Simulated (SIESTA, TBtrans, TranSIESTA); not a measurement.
# Pt chain with one bond drawn out by 2.0 Å: electron transport, part 2 of 4

Wanted: T(E) and the current-voltage curve of Pt chain with one bond drawn out by 2.0 Å. The current runs along the third cell vector; the first and last atoms are layers of the leads.

SIESTA 5.4.2, TranSIESTA 5.4.2 and TBtrans 5.4.2; LDA, numerical atomic orbitals (DZP), PseudoDojo norm-conserving files converted to PSML; Green functions with half-infinite leads (the session's first sound run).

So far. Step 2 (One principal layer of the lead): SIESTA lists orbital radii in bohr. The longest on the lead's atoms, 6.32 bohr, is 3.34 Å, so two such orbitals overlap up to 6.69 Å; the nearest atoms of layers two apart are 12.00 Å apart. The projectors of the pseudopotentials let the Hamiltonian reach a little farther than the overlap. Step 3 (Self-consistent junction, 0 V): The open region is not held to a fixed charge; it ends 0.030 electron under neutrality, which is small.

**4. T(E) at 0 V**

This step: LDA, numerical atomic orbitals (DZP), PseudoDojo norm-conserving files converted to PSML; open system by non-equilibrium Green functions (TBtrans 5.4.2).

With the Hamiltonian fixed, the transmission follows on an energy grid along the real axis; no further self-consistency is needed.

File TBT.fdf:

```
TS.Voltage 0 eV
%block TBT.k
  1 0 0 0.0
  0 1 0 0.0
  0 0 1 0.0
%endblock TBT.k
%block TBT.Contour.line
  from -2.0125 eV to 2.0125 eV
  delta 0.025 eV
  method mid-rule
%endblock TBT.Contour.line
TBT.T.Bulk true
TBT.DOS.Gf true
TBT.T.Eig 3
TBT.Elecs.Eta 0.0001 eV
TBT.DOS.A true
TBT.Current.Orb true
%include DEV.fdf
```

On the command line:

```console
$ OMP_NUM_THREADS=1 mpirun -n 4 tbtrans TBT.fdf > main.tbt0.out
```

Log:

```text
[set-up: chosen lines alone; mixer, timer, moment and ruler lines and repeats of a warning are left out throughout]
                           *  WELCOME TO TBtrans  *
reinit: Reading from file TBT.fdf
reinit: System Label: DEV
tbt: Number of transport k-points = 1
tbt: Electronic temperature (reference)             =  300.0000 K
tbt: No applied bias
tbt:           >> Electrodes <<
tbt: >> Left
tbt:   Chemical shift                               =    0.000000 eV
tbt:   Electronic temperature                       =  300.000000 K
tbt:   Electrode self-energy imaginary Eta          =  0.1000E-03 eV
tbt: >> Right
tbt:   Chemical shift                               =    0.000000 eV
tbt:   Electronic temperature                       =  300.000000 K
tbt:   Electrode self-energy imaginary Eta          =  0.1000E-03 eV
ts:              >> TBtrans contour <<
 Left principal cell is perfect!
 Right principal cell is perfect!
Region (4): [A]-device
  [ 5 -- 8 ]
  [ 1 -- 4 ]
  [ 5 -- 6 ]
  [ 9 -- 12 ]
  [ 7 -- 8 ]
Region (4): [TRI] device region
tbt: [memory] sum of electrode and sparse: 924.977 kB
tbt: Estimated file size of DEV.TBT.nc: 2.192 MB
[...]
Currents (ensure entire Fermi function window):
Left -> Right, V [V] / I [A]:  0.00000     V /  0.00000     A
Left -> Right, V [V] / P [W]:  0.00000     V /  0.00000     W
```

Run time: 2.5 s. Hardware: 4 MPI ranks of Arm Neoverse V2, shared host; peak memory 0.18 GiB.

This step gave:

* transmission at the Fermi level: 0.1828
* open channels of the lead: 3.998
* conductance: 0.1827 G₀
* thermopower: -4.687 μV/K

One spin. Transmission against energy, zero at the Fermi level:

```csv
energy (eV),transmission
-2.000,0.0209
-1.800,0.0251
-1.600,0.0507
-1.400,0.0699
-1.200,0.0795
-1.000,0.0902
-0.800,0.103
-0.600,0.118
-0.400,0.137
-0.200,0.159
0.000,0.183
0.200,0.203
0.400,0.214
0.600,0.224
0.800,0.232
1.000,0.244
1.200,0.257
1.400,0.272
1.600,0.290
1.800,0.310
2.000,0.333
```

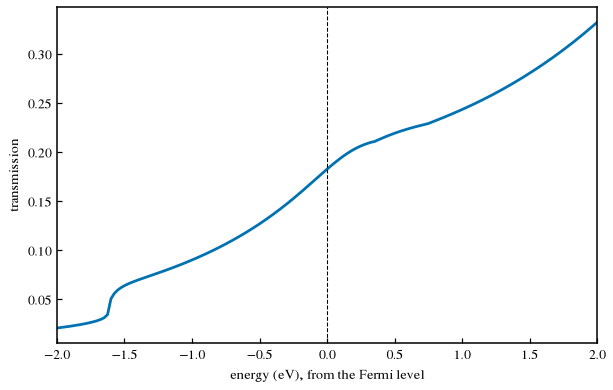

Transmission, plotted against energy.

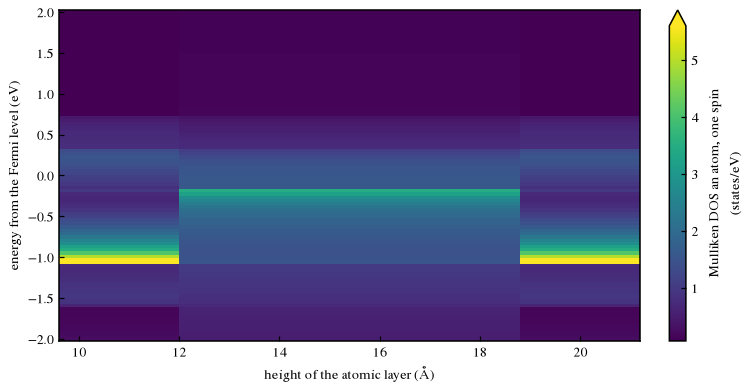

Mulliken DOS an atom, one spin over height of the atomic layer and energy from the Fermi level.

One spin. The open channels of the lead by energy, zero at the Fermi level:

```csv
energy (eV),open channels of the lead
-2.000,3.00
-1.800,3.00
-1.600,4.00
-1.400,4.00
-1.200,4.00
-1.000,5.99
-0.800,5.99
-0.600,5.99
-0.400,5.99
-0.200,5.99
0.000,4.00
0.200,4.00
0.400,3.00
0.600,3.00
0.800,1.000
1.000,1.000
1.200,1.000
1.400,1.000
1.600,1.000
1.800,1.000
2.000,1.000
```

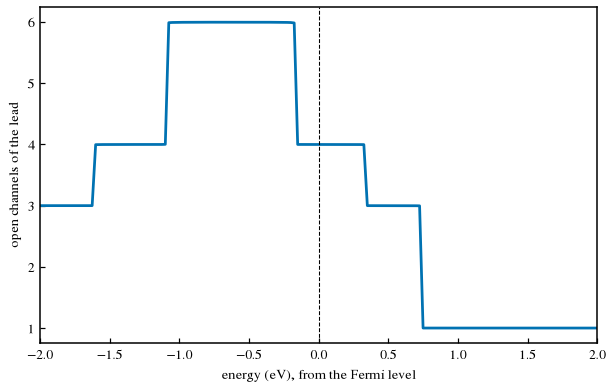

Open channels of the lead against energy.

The density of states, device has structure finer than the step of the table below, so its rows give means over 0.2 eV, whole bins alone (the curve runs from -2 to 2 eV). Peaks (eV: height): -1.07: 17.9, -0.17: 8.87, -0.12: 9.49.

One spin; device region. Density of states, device against energy, zero at the Fermi level; means over each step:

```csv
energy (eV),"density of states, device (states/eV)"
-1.8,1.46
-1.6,2.39
-1.4,3.51
-1.2,3.39
-1.0,12.6
-0.8,8.34
-0.6,6.54
-0.4,6.10
-0.2,7.45
0.0,5.42
0.2,5.58
0.4,3.14
0.6,2.20
0.8,0.566
1.0,0.384
1.2,0.369
1.4,0.358
1.6,0.350
1.8,0.344
```

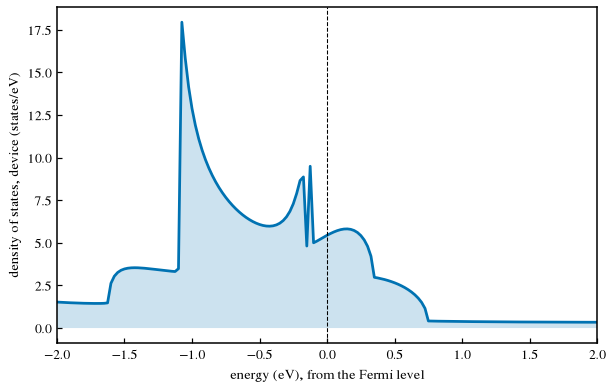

Density of states, device, plotted against energy.

Eigenchannel transmission against energy, zero at the Fermi level:

```csv
energy (eV),channel 1,channel 2,channel 3
-2.000,0.0209,3.8e-6,3.8e-6
-1.800,0.0251,1.4e-5,1.4e-5
-1.600,0.0506,5.2e-5,3.7e-5
-1.400,0.0695,1.8e-4,7.9e-5
-1.200,0.0789,2.5e-4,1.5e-4
-1.000,0.0893,3.7e-4,2.8e-4
-0.800,0.101,6.2e-4,4.7e-4
-0.600,0.116,0.00111,7.5e-4
-0.400,0.132,0.00205,0.00112
-0.200,0.152,0.00369,0.00155
0.000,0.173,0.00550,0.00196
0.200,0.194,0.00446,0.00221
0.400,0.210,0.00209,0.00209
0.600,0.221,0.00127,0.00127
0.800,0.232,7.3e-11,7.3e-11
1.000,0.244,2.2e-12,2.2e-12
1.200,0.257,4.6e-13,4.6e-13
1.400,0.272,1.7e-13,1.7e-13
1.600,0.290,8.5e-14,8.5e-14
1.800,0.310,5.4e-14,5.4e-14
2.000,0.333,4.2e-14,4.1e-14
```

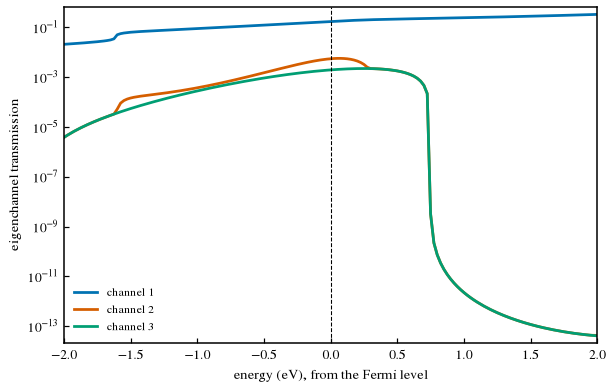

Eigenchannel transmission against energy.

The conductance is 0.183 G0. The largest eigenchannels at the Fermi level pass 0.17, 0.0055 and 0.0020. The thermopower is negative, since T(E) rises through the Fermi level. By hand: With G0 = 2e²/h = 77.48 µS, G = 0.183 × 77.48 µS = 14.2 µS, a resistance of 70.6 kΩ. Mott's formula S = −(π²k²T/3e) d ln T/dE has the factor 7.33 µV/K × eV at 300 K; T(−0.05 eV) = 0.1768 and T(+0.05 eV) = 0.1886 give a slope of 0.647 per eV and S ≈ -4.74 µV/K, against -4.69 from the full integral.

**5. The open system under bias, case first run, bias 0.1 V**

This step: LDA, numerical atomic orbitals (DZP), PseudoDojo norm-conserving files converted to PSML; open system by non-equilibrium Green functions (TranSIESTA 5.4.2).

The lower lead's level is set to +0.05 eV and the upper one's to -0.05 eV. The run starts from the density of the voltage before, since a large jump in bias often fails to converge.

File DEV.fdf:

```
SystemLabel DEV
NumberOfAtoms 12
NumberOfSpecies 1
%block ChemicalSpeciesLabel
  1 78 Pt
%endblock ChemicalSpeciesLabel
LatticeConstant 1.0 Ang
%block LatticeVectors
  9.000000 0.000000 0.000000
  0.000000 9.000000 0.000000
  0.000000 0.000000 30.800000
%endblock LatticeVectors
AtomicCoordinatesFormat Ang
%block AtomicCoordinatesAndAtomicSpecies
  4.500000 4.500000 1.200000 1
  4.500000 4.500000 3.600000 1
  4.500000 4.500000 6.000000 1
  4.500000 4.500000 8.400000 1
  4.500000 4.500000 10.800000 1
  4.500000 4.500000 13.200000 1
  4.500000 4.500000 17.600000 1
  4.500000 4.500000 20.000000 1
  4.500000 4.500000 22.400000 1
  4.500000 4.500000 24.800000 1
  4.500000 4.500000 27.200000 1
  4.500000 4.500000 29.600000 1
%endblock AtomicCoordinatesAndAtomicSpecies
XC.Functional LDA
XC.Authors PW92
PAO.BasisSize DZP
PAO.EnergyShift 0.01 Ry
PAO.SplitNorm 0.15
Mesh.Cutoff 300 Ry
ElectronicTemperature 300 K
Spin non-polarized
MaxSCFIterations 120
SCF.MustConverge true
SCF.DM.Tolerance 0.002
SCF.H.Tolerance 0.03 eV
TS.SCF.DM.Tolerance 0.0001
TS.SCF.H.Tolerance 3.675e-04 Ry
SCF.Mixer.Method Pulay
SCF.Mixer.Weight 0.1
SCF.Mixer.History 4
WriteMullikenPop 1
%block kgrid.MonkhorstPack
  1 0 0 0.0
  0 1 0 0.0
  0 0 5 0.0
%endblock kgrid.MonkhorstPack
%block TS.Elecs
  Left
  Right
%endblock TS.Elecs
%block TS.Elec.Left
  HS ELEC.TSHS
  DM-init bulk
  chemical-potential Left
  semi-inf-direction -A3
  electrode-position 1
  bulk true
  Eta 0.0001 eV
  Out-of-core true
  tbt.Out-of-core false
%endblock TS.Elec.Left
%block TS.Elec.Right
  HS ELEC.TSHS
  DM-init bulk
  chemical-potential Right
  semi-inf-direction +A3
  electrode-position end -1
  bulk true
  Eta 0.0001 eV
  Out-of-core true
  tbt.Out-of-core false
%endblock TS.Elec.Right
%block TS.ChemPots
  Left
  Right
%endblock TS.ChemPots
%block TS.ChemPot.Left
  mu V/2
  contour.eq
    begin
      C-Left
      T-Left
    end
%endblock TS.ChemPot.Left
%block TS.Contour.C-Left
  part circle
  from -120.0 eV + V/2 to -10 kT + V/2
  points 40
  method g-legendre
%endblock TS.Contour.C-Left
%block TS.Contour.T-Left
  part tail
  from prev to inf
  points 10
  method g-fermi
%endblock TS.Contour.T-Left
%block TS.ChemPot.Right
  mu -V/2
  contour.eq
    begin
      C-Right
      T-Right
    end
%endblock TS.ChemPot.Right
%block TS.Contour.C-Right
  part circle
  from -120.0 eV - V/2 to -10 kT - V/2
  points 40
  method g-legendre
%endblock TS.Contour.C-Right
%block TS.Contour.T-Right
  part tail
  from prev to inf
  points 10
  method g-fermi
%endblock TS.Contour.T-Right
TS.Elecs.Neglect.Principal true
TS.Contours.Eq.Pole 2.5 eV
%block TS.Contours.nEq
  neq
%endblock TS.Contours.nEq
%block TS.Contour.nEq.neq
  part line
  from -|V|/2 - 5 kT to |V|/2 + 5 kT
  delta 0.02 eV
  method mid-rule
%endblock TS.Contour.nEq.neq
SaveElectrostaticPotential true
DM.UseSaveDM true
SolutionMethod transiesta
TS.Voltage 0.1 eV
TS.SCF.dQ.Converge false
TS.Contours.nEq.Eta 0.005 eV
```

On the command line:

```console
$ OMP_NUM_THREADS=1 mpirun -n 4 siesta DEV.fdf > main.scf0.1.out
```

Log:

```text
[set-up: chosen lines alone; mixer, timer, moment and ruler lines and repeats of a warning are left out throughout]
                           *  WELCOME TO SIESTA  *
reinit: Reading from file DEV.fdf
reinit: System Label: DEV
Semicore shell(s) with  8 electrons included in the valence for Pt
# WARNING: This information might be incomplete!
siesta: System type = chain
initatomlists: Number of atoms, orbitals, and projectors:     12   228   384
redata: Spin configuration                          = none
redata: Mesh Cutoff                                 =   300.0000 Ry
redata: Max. number of SCF Iter                     =      120
Total number of electrons:   216.000000
siesta: k-grid: Number of k-points = 3
ts: Voltage                                         =    0.1000 Volts
ts: Electronic temperature                          =  300.000000 K
ts: Solution method                                 =    BTD
ts:           >> Electrodes <<
ts: >> Left
ts:   Semi-infinite direction for electrode         = negative wrt. E3
ts:   Chemical shift                                =    0.050000 eV
ts:   Electronic temperature                        =  300.000000 K
ts:   Bulk H, S in electrode region                 =    T
ts: >> Right
ts:   Semi-infinite direction for electrode         = positive wrt. E3
ts:   Chemical shift                                =   -0.050000 eV
ts:   Electronic temperature                        =  300.000000 K
ts:   Bulk H, S in electrode region                 =    T
ts:            >> Residual contour <<
ts:    Number of poles                              =   16
ts:    Number of poles                              =   16
ts:          >> Equilibrium contour <<
ts:         >> non-Equilibrium contour <<
 Left principal cell is perfect!
 Right principal cell is perfect!
Attempting to read DM, EDM from TSDE file... Succeeded...
                     *  WELCOME TO TRANSIESTA  *
InitMesh: MESH = 96 x 96 x 324 = 2985984
InitMesh: Mesh cutoff (required, used) =   300.000   305.837 Ry
[...]
transiesta: Charge distribution, target =    216.00000
Total charge                  [Q]  :    215.97005
Device                        [D]  :     71.15677
Left                          [E1] :    71.24045
Left                 / device [C1] :     0.78641
Right                         [E2] :    71.24045
Right                / device [C2] :     0.78642
Other                         [O]  :      0.75955
Excess charge                [dQ]  : -2.99548E-02
ts-q:         D        E1        C1        E2        C2         dQ
ts-q:    71.203    71.240     0.788    71.240     0.783  0.138E-01
[...]
iscf     Eharris(eV)        E_KS(eV)     FreeEng(eV)     dDmax    Ef(eV) dHmax(eV)
ts-scf:    1   -52436.663774   -52437.461251   -52437.461251  0.068790 -5.564676  3.005436
ts-q:    67.218    71.240     0.767    71.240     0.777 -0.400E+01
ts-scf:    2   -51963.935605   -52290.474250   -52290.474250  1.562542 -5.564676 78.991707
ts-q:    72.301    71.240     0.784    71.240     0.775  0.110E+01
ts-scf:    3   -52440.698444   -52439.935653   -52439.935653  1.560904 -5.564676 13.913253
ts-q:    71.342    71.240     0.785    71.240     0.785  0.153E+00
ts-scf:    4   -52433.426438   -52438.462220   -52438.462220  0.205819 -5.564676  3.237104
ts-q:    71.288    71.240     0.787    71.240     0.786  0.101E+00
ts-scf:    5   -52438.194900   -52438.330889   -52438.330889  0.018527 -5.564676  2.425050
ts-q:    71.245    71.240     0.788    71.240     0.785  0.581E-01
ts-scf:    6   -52438.065954   -52438.208200   -52438.208200  0.024835 -5.564676  1.393409
ts-q:    71.150    71.240     0.788    71.240     0.786 -0.360E-01
ts-scf:    7   -52437.236089   -52437.749378   -52437.749378  0.029965 -5.564676  0.090235
ts-q:    71.160    71.240     0.788    71.240     0.786 -0.258E-01
ts-scf:    8   -52437.842919   -52437.795315   -52437.795315  0.002614 -5.564676  0.081252
ts-q:    71.160    71.240     0.787    71.240     0.786 -0.262E-01
ts-scf:    9   -52437.757586   -52437.776478   -52437.776478  0.001909 -5.564676  0.062767
ts-q:    71.158    71.240     0.787    71.240     0.786 -0.287E-01
ts-scf:   10   -52437.746416   -52437.761711   -52437.761711  0.000639 -5.564676  0.034581
ts-q:    71.157    71.240     0.787    71.240     0.786 -0.303E-01
ts-scf:   11   -52437.716064   -52437.739057   -52437.739057  0.001675 -5.564676  0.017876
ts-q:    71.159    71.240     0.787    71.240     0.786 -0.281E-01
ts-scf:   12   -52437.775886   -52437.757286   -52437.757286  0.000830 -5.564676  0.033805
ts-q:    71.156    71.240     0.787    71.240     0.786 -0.305E-01
ts-scf:   13   -52437.720302   -52437.739046   -52437.739046  0.000716 -5.564676  0.014369
ts-q:    71.157    71.240     0.787    71.240     0.786 -0.299E-01
ts-scf:   14   -52437.751012   -52437.744969   -52437.744969  0.000262 -5.564676  0.004583
ts-q:    71.157    71.240     0.787    71.240     0.786 -0.299E-01
ts-scf:   15   -52437.747617   -52437.746296   -52437.746296  0.000194 -5.564676  0.003564
ts-q:    71.157    71.240     0.787    71.240     0.786 -0.298E-01
ts-scf:   16   -52437.748407   -52437.747343   -52437.747343  0.000055 -5.564676  0.001930
SCF Convergence by DM+H criterion
max |DM_out - DM_in|         :     0.0000551199
max |H_out - H_in|      (eV) :     0.0019296562
     Q(TS) - Q(dev)          :    -0.0298254038
SCF cycle converged after 16 iterations
[...]
siesta: E_KS(eV) =           -42603.1700
[...]
Max    1.818408    constrained
[...]
Max    1.818408    constrained
[...]
transiesta: Charge distribution, target =    216.00000
Total charge                  [Q]  :    215.97017
Device                        [D]  :     71.15697
Left                          [E1] :    71.24045
Left                 / device [C1] :     0.78698
Right                         [E2] :    71.24045
Right                / device [C2] :     0.78577
Other                         [O]  :      0.75955
Excess charge                [dQ]  : -2.98254E-02
[...]
siesta: Final energy (eV):
siesta:  Band Struct. =   -7431.422525
siesta:       Kinetic =   12215.967882
siesta:       Hartree =   30895.923561
siesta:         Edftu =       0.000000
siesta:       Eso     =       0.000000
siesta:    Ext. field =       0.000000
siesta:         Exch. =   -7065.794561
siesta:         Corr. =    -619.364774
siesta:     Bulk bias =       0.000000
siesta:   Exch.-corr. =   -7685.159335
siesta:  Ion-electron =  -75915.315810
siesta:       Ion-ion =   -2114.586339
siesta:       Ekinion =       0.000000
siesta: D3 dispersion =       0.000000
siesta:         Total =  -42603.170041
ts:         E-dN  =       0.028464
ts:     Band Stru =   -2473.108975
ts:       Kinetic =    4082.571473
ts:      Ion-elec =  -77616.496704
ts:         Total =  -52437.747343
siesta:         Fermi =      -5.564676
siesta: Atomic forces (eV/Ang):
siesta:      1    0.000000   -0.000000   -0.044400
siesta:      2   -0.000000   -0.000000   -0.006711
siesta:      3    0.000000    0.000000    0.219281
siesta:      4   -0.000000    0.000000    0.868756
siesta:      5   -0.000000   -0.000000   -0.524758
siesta:      6    0.000000    0.000000   -1.806590
siesta:      7   -0.000000   -0.000000    1.818408
siesta:      8    0.000000   -0.000000    0.498560
siesta:      9    0.000000    0.000000   -0.814321
siesta:     10   -0.000000   -0.000000   -0.208661
siesta:     11    0.000000   -0.000000    0.008571
siesta:     12   -0.000000    0.000000   -0.041139
siesta: ----------------------------------------
siesta:    Tot    0.000000   -0.000000   -0.033005
[...]
WARNING: BASIS_ENTHALPY and BASIS_HARRIS_ENTHALPY files are deprecated. They will be removed in future releases.
[...]
Mulliken Atomic Populations:
Atom #   charge [q] valence [e]  Species
     1    -0.000000   18.000000  Pt
     2    -0.000000   18.000000  Pt
     3    -0.000873   18.000873  Pt
     4    -0.012842   18.012842  Pt
     5    -0.040232   18.040232  Pt
     6     0.062039   17.937961  Pt
     7     0.073083   17.926917  Pt
     8    -0.038240   18.038240  Pt
     9    -0.012283   18.012283  Pt
    10    -0.000827   18.000827  Pt
    11     0.000000   18.000000  Pt
    12     0.000000   18.000000  Pt
--------------------
 Total     0.029825
[...]
dhscf: Vacuum level (max, mean) =    0.202636    0.002298 eV
[...]
Job completed
Job completed
```

The job ended after 8.1 s (4 MPI ranks; peak memory 0.93 GiB).

Numbers from this step:

```yaml
excess_charge_of_the_open_region: -0.0298 e
```

The potential energy less that at 0 V, bias 0.1 V oscillates, so the rows of the table below give means over windows of 2 Å about each position, cut where the curve ends. Its maxima inside the range that stand out by 2 % of the span (Å: eV): 10.0: 0.0500, 13.3: 0.0531, 19.0: -0.0431, 24.4: -0.0460. Its minima: 6.3: 0.0459, 11.8: 0.0431, 17.6: -0.0515, 20.8: -0.0498.

Electrostatic, mean over the points within 1.5 Å of the atoms' projections. Table of potential energy less that at 0 V, bias 0.1 V by z; means over each step:

```csv
z (Å),"potential energy less that at 0 V, bias 0.1 V (eV)"
0,0.0496
2,0.0484
4,0.0469
6,0.0460
8,0.0476
10,0.0488
12,0.0457
14,0.0425
16,-0.0192
18,-0.0484
20,-0.0463
22,-0.0490
24,-0.0463
26,-0.0467
28,-0.0481
30,-0.0495
```

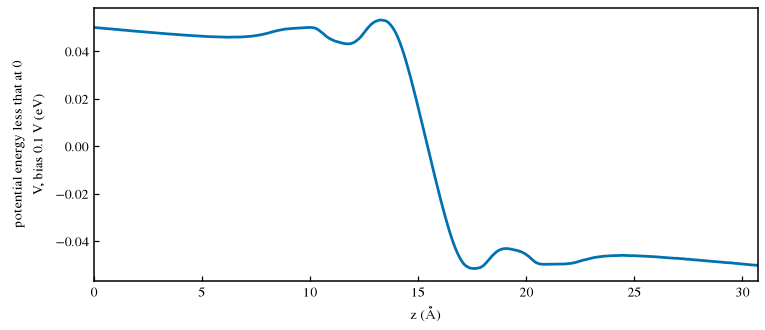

Potential energy less that at 0 V, bias 0.1 V, plotted against z.

The open region is not held to a fixed charge; it ends 0.030 electron under neutrality, which is small.

**6. Transmission and current under bias, case first run, bias 0.1 V**

This step: LDA, numerical atomic orbitals (DZP), PseudoDojo norm-conserving files converted to PSML; open system by non-equilibrium Green functions (TBtrans 5.4.2).

The transmission is formed anew from the Hamiltonian under bias, and the current is its integral weighted by the difference of the leads' Fermi functions.

TBT.fdf: that of step 4 with these lines changed.

```diff
@@ -1,2 +1,2 @@
-TS.Voltage 0 eV
+TS.Voltage 0.1 eV
 %block TBT.k
```

On the command line:

```console
$ OMP_NUM_THREADS=1 mpirun -n 4 tbtrans TBT.fdf > main.tbt0.1.out
```

Log:

```text
[set-up: chosen lines alone; mixer, timer, moment and ruler lines and repeats of a warning are left out throughout]
                           *  WELCOME TO TBtrans  *
reinit: Reading from file TBT.fdf
reinit: System Label: DEV
tbt: Number of transport k-points = 1
tbt: Electronic temperature (reference)             =  300.0000 K
tbt: Voltage                                        =    0.1000 Volts
tbt:           >> Electrodes <<
tbt: >> Left
tbt:   Chemical shift                               =    0.050000 eV
tbt:   Electronic temperature                       =  300.000000 K
tbt:   Electrode self-energy imaginary Eta          =  0.1000E-03 eV
tbt: >> Right
tbt:   Chemical shift                               =   -0.050000 eV
tbt:   Electronic temperature                       =  300.000000 K
tbt:   Electrode self-energy imaginary Eta          =  0.1000E-03 eV
ts:              >> TBtrans contour <<
 Left principal cell is perfect!
 Right principal cell is perfect!
Region (4): [A]-device
  [ 5 -- 8 ]
  [ 1 -- 4 ]
  [ 5 -- 6 ]
  [ 9 -- 12 ]
  [ 7 -- 8 ]
Region (4): [TRI] device region
tbt: [memory] sum of electrode and sparse: 924.977 kB
tbt: Estimated file size of DEV.TBT.nc: 2.192 MB
[...]
Currents (ensure entire Fermi function window):
Left -> Right, V [V] / I [A]: 0.100000     V / 0.707374E-06 A
Left -> Right, V [V] / P [W]: 0.100000     V / -.340078E-07 W
```

Wall time 2.4 s (4 MPI ranks); peak memory 0.19 GiB.

Numbers from this step:

```yaml
transmission_at_the_fermi_level: 0.1827
current: 1.41e-6 A, both spins
```

One spin; bias 0.1 V. Table of transmission by energy, zero at the mean Fermi level:

```csv
energy (eV),transmission
-2.000,0.0209
-1.800,0.0252
-1.600,0.0436
-1.400,0.0700
-1.200,0.0796
-1.000,0.0903
-0.800,0.103
-0.600,0.118
-0.400,0.137
-0.200,0.159
0.000,0.183
0.200,0.203
0.400,0.214
0.600,0.224
0.800,0.232
1.000,0.244
1.200,0.257
1.400,0.272
1.600,0.290
1.800,0.310
2.000,0.333
```

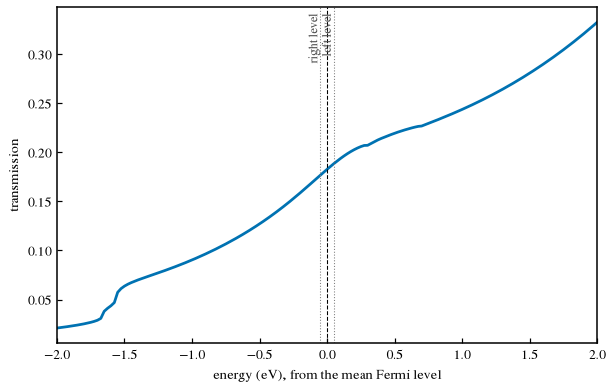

Transmission against energy.

The current is 1.41 μA for both spins, so I/V is 0.183 G0. TBtrans prints one spin, half of that. By hand: Landauer's sum over the window from -0.05 to 0.05 eV: T at five even points is 0.177, 0.180, 0.183, 0.186, 0.188, Simpson's rule gives a mean of 0.183, and I ≈ 77.48 µS × 0.183 × 0.1 V = 1.42 μA, with sharp Fermi edges.

(Continued in part 3 of 4.)

[Logs are printed without paths, hosts, clocks, repeated set-up lines and the standing remarks that a program may print on its own settings, such as how far it seeks lower states.]

[Hosts, paths, dates, database ids (printed as entryN), source tags and the programs' standing remarks are cut or masked in the printed files.]

[The hand estimate by Mott's formula is printed only where it lies within 25 % of the full integral.]
